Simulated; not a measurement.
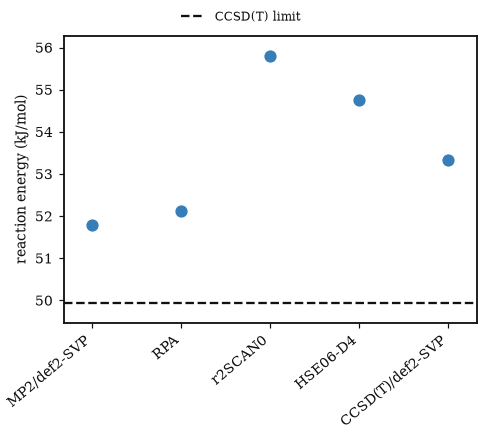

Electronic reaction energy of ZrH₂O₂F₂ ([OH][Zr]([OH])([F])[F]) + H₂O (O) → ZrH₃O₃F ([OH][Zr]([OH])([OH])[F]) + HF (F) (SMILES in brackets) at several levels (functionals in def2-TZVPP unless a basis is named), isolated molecules at PBE0-D4 triple-zeta geometries, minima by their frequencies, no zero-point or thermal terms. The line is frozen-core CCSD(T) at the basis limit (MP2 extrapolated from triple and quadruple zeta, plus CCSD(T) less MP2 in a smaller set). RPA holds a correlation term that converges slowly with the basis, so part of the distance to the limit is basis error. No dispersion term is added to r2SCAN0. The distance of MP2/def2-SVP and CCSD(T)/def2-SVP to the limit includes basis error. Core potentials past Kr.

**What range do the values span, the line included?**

From 49.9 kJ/mol (CCSD(T) limit) to 55.8 kJ/mol (r2SCAN0).

**Give the values.**

| level | kJ/mol | less CCSD(T) limit |
| --- | --- | --- |
| MP2/def2-SVP | 51.8 | 1.9 |
| RPA | 52.1 | 2.2 |
| r2SCAN0 | 55.8 | 5.9 |
| HSE06-D4 | 54.8 | 4.8 |
| CCSD(T)/def2-SVP | 53.3 | 3.4 |
| CCSD(T) limit | 49.9 | 0.0 |

Caveats: outer-core shells are correlated without core-valence functions, which makes the correlated values less sure.
